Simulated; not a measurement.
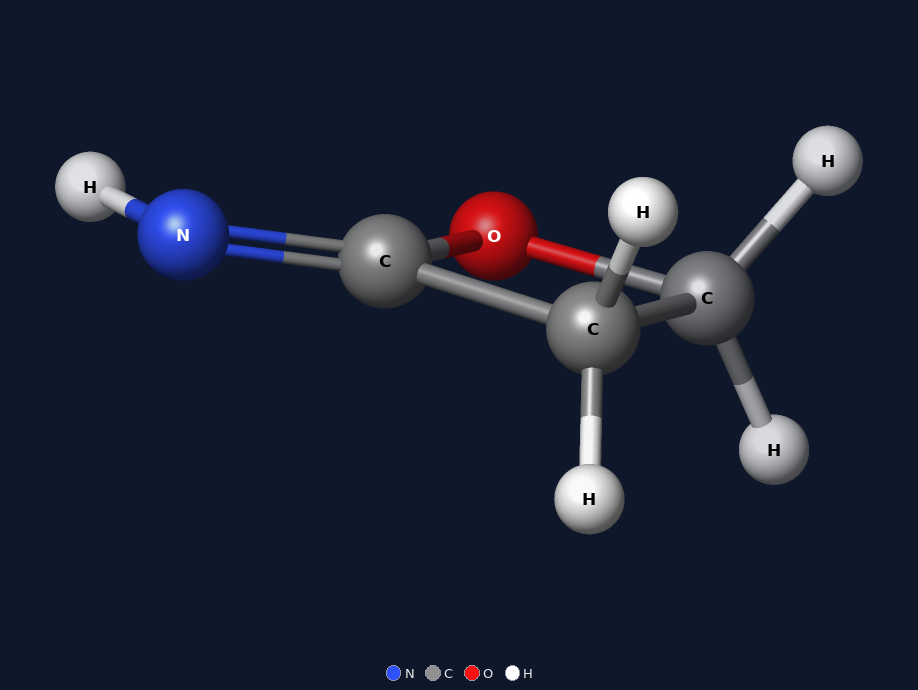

Starting geometry of the run.

The calculation was set up as follows.

```yaml
crystal:
  periodic: [false, false, false]
  atoms:
    - {symbol: N, position_ang: [-1.932581, 0.133353, -0.806364]}
    - {symbol: C, position_ang: [-0.779024, 0.157431, -0.332602]}
    - {symbol: C, position_ang: [0.206138, -0.883786, 0.125935]}
    - {symbol: C, position_ang: [1.089762, 0.326746, 0.429768]}
    - {symbol: O, position_ang: [0.046520, 1.217549, -0.046635]}
    - {symbol: H, position_ang: [-2.280175, 1.071584, -0.997346]}
    - {symbol: H, position_ang: [-0.123897, -1.467881, 0.983722]}
    - {symbol: H, position_ang: [0.555006, -1.549677, -0.662002]}
    - {symbol: H, position_ang: [1.992690, 0.429830, -0.172974]}
    - {symbol: H, position_ang: [1.308662, 0.513750, 1.481597]}
basis:
  gaussian: {orbitals: "6-31G*"}
hamiltonian: {xc: {name: revPBE}, dispersion: d4}
md: {timestep: 0.5 fs, n_steps: 50, ensemble: nve, temperature: 700, initial_velocities: maxwell_boltzmann, seed: 193}
```

It was started with:

```sh
dft run in.yaml --threads 2 --pin off --events-out ev --progress --plain --max-ram 4352MiB
```

What the program printed (its end):

```
mean field -6726.13460551 eV, -247.1808876146 hartree, gradient 6.9e-6 eV, S^2 0.000000; 0 other end points of the search recorded, 0 dependent functions left out
the calculation of the forces begins
reference -6726.13463040 eV, -247.1808885295 hartree; 19, 19 occupied and 66, 66 virtual orbitals, 1028 factors
1028 factors; their error is unknown
mean field -6726.13460551 eV, -247.1808876146 hartree, gradient 6.9e-6 eV, S^2 0.000000; 1 other end points of the search recorded, 0 dependent functions left out
the calculation of the forces begins
reference -6726.13463040 eV, -247.1808885295 hartree; 19, 19 occupied and 66, 66 virtual orbitals, 1028 factors
md step    50: t =    25.00 fs  T =   372.2 K  F+E_penalty+E_count = -6726.74708892 eV  E_kin = 0.384929 eV  conserved = -6726.36216005 eV  (52 SCF iters, 3 dispersion substeps)
Total energy: -6726.74711382 eV, -247.2033968799 hartree
Atom 0 at    -1.966623     0.133734    -0.872224 Å, force    -0.104536     0.439307     0.032732 eV/Å
Atom 1 at    -0.832716     0.147212    -0.313861 Å, force     2.056160     0.158121     0.583935 eV/Å
Atom 2 at     0.229669    -0.932066     0.187952 Å, force    -1.308907     2.393753    -0.722961 eV/Å
Atom 3 at     1.146806     0.315115     0.390440 Å, force     0.765752     0.562518    -0.312617 eV/Å
Atom 4 at     0.035952     1.271793     0.000010 Å, force     0.159460    -1.724087     0.015325 eV/Å
Atom 5 at    -2.247474     1.119474    -1.089490 Å, force     0.027585    -0.505310     0.106813 eV/Å
Atom 6 at    -0.184005    -1.584212     0.955371 Å, force     0.366096     0.099050     0.757247 eV/Å
Atom 7 at     0.578141    -1.520724    -0.620068 Å, force     0.337414    -1.043505    -1.189703 eV/Å
Atom 8 at     2.070735     0.433973    -0.340099 Å, force    -1.784176    -0.409895     0.967386 eV/Å
Atom 9 at     1.555345     0.518486     1.408439 Å, force    -0.514849     0.030047    -0.238156 eV/Å
Dipole moment:     0.451806    -0.117841     0.170126 e Å
```

Self-consistency was reached.

Time and hardware: the calculation behind this (10 atoms in its input) took 76 s of wall time on 2 threads of Arm Neoverse V1. The host was shared, and the program was a development build.
